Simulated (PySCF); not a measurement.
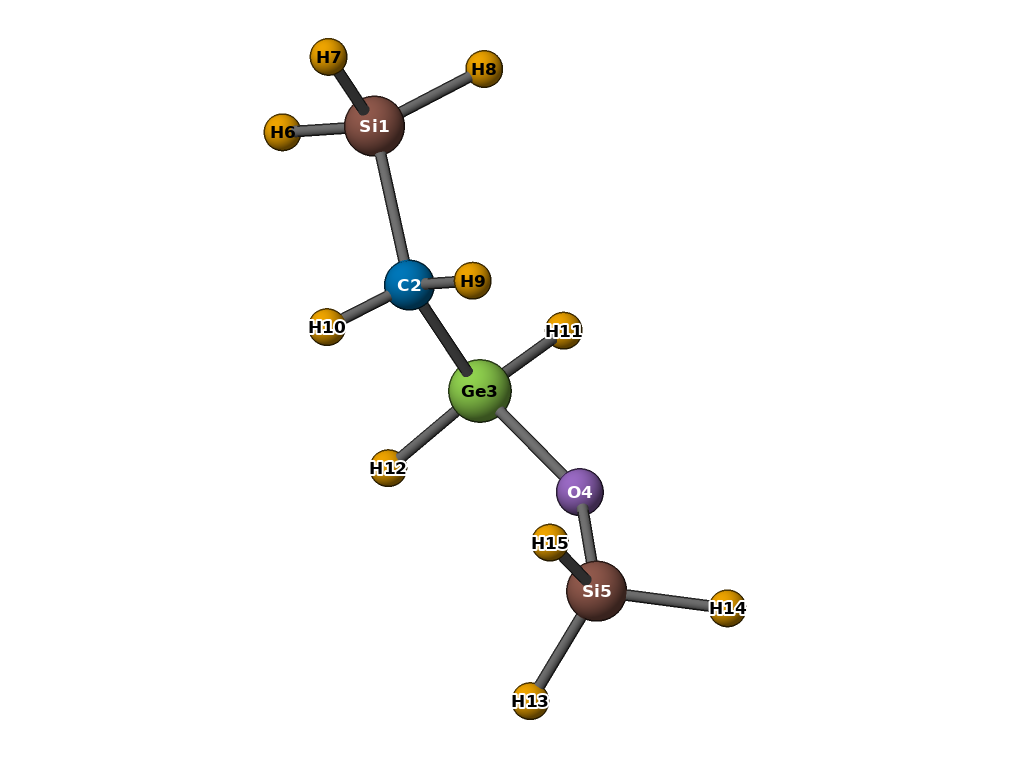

The questions are on isotropic NMR shieldings of the H atoms. Geometry: an image of a reaction path computed with GFN2-xTB, not a minimum. Method: GIAO PBE0/pcSseg-1 NMR shielding, non-relativistic, gas phase (PySCF 2.14.0).

List the isotropic NMR shieldings of the H atoms.

```json
{"atom": "H6", "σ (ppm)": "27.89"}
{"atom": "H7", "σ (ppm)": "27.49"}
{"atom": "H8", "σ (ppm)": "27.74"}
{"atom": "H9", "σ (ppm)": "31.36"}
{"atom": "H10", "σ (ppm)": "31.17"}
{"atom": "H11", "σ (ppm)": "26.53"}
{"atom": "H12", "σ (ppm)": "26.32"}
{"atom": "H13", "σ (ppm)": "26.59"}
{"atom": "H14", "σ (ppm)": "26.55"}
{"atom": "H15", "σ (ppm)": "26.58"}
```

Run time: the PBE0/pcSseg-1 NMR shielding run behind this (15 atoms in its input) took 22 s of wall time on one thread of Intel Xeon Platinum 8488C, with a peak memory of 0.84 GiB. The host was shared with other jobs.
